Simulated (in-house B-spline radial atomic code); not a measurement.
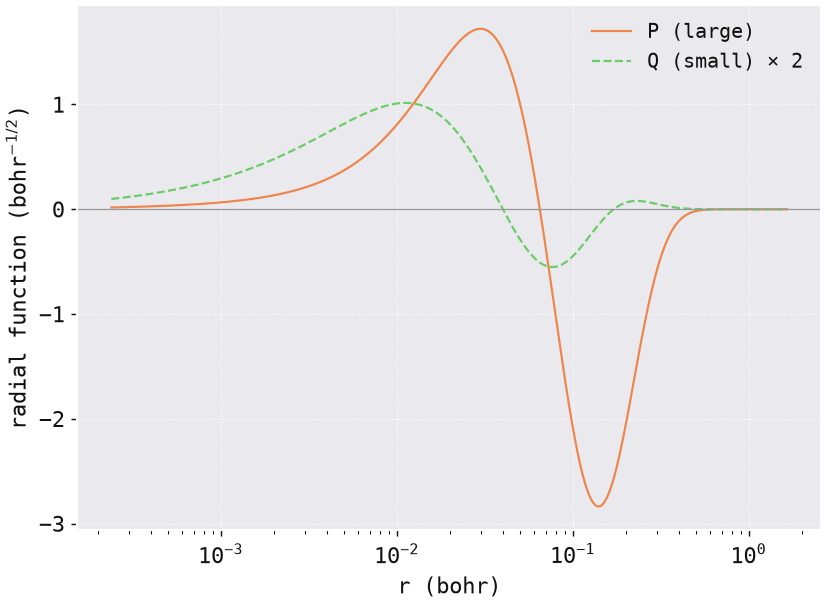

System: the Po⁶⁴⁺ ion, configuration [Ne] 3s2 3p5 3d2 5f1 (open shells shared over both j by 2j + 1). Computed with an in-house B-spline radial code: Dirac-Hartree-Fock, average of configuration, Fermi nucleus, basis-set limit.

The plot shows the large and small radial components of one occupied spinor.

Which spinor (n, l, j) is it?

Answer. It is 3p1/2. The spinor has κ = 1: the large component has l = 1 and 1 radial node (r = 0.0648 bohr), the small one has l = 0. The small component carries 0.91 % of the norm; ⟨r⟩ = 0.149 bohr and the eigenvalue is −8240 eV. The nodes of P give n − l − 1 and its extent picks the shell; Q has as many nodes as P for κ < 0 and one more for κ > 0.

Timing: the run behind this took 0.92 s on one thread (processor not recorded).
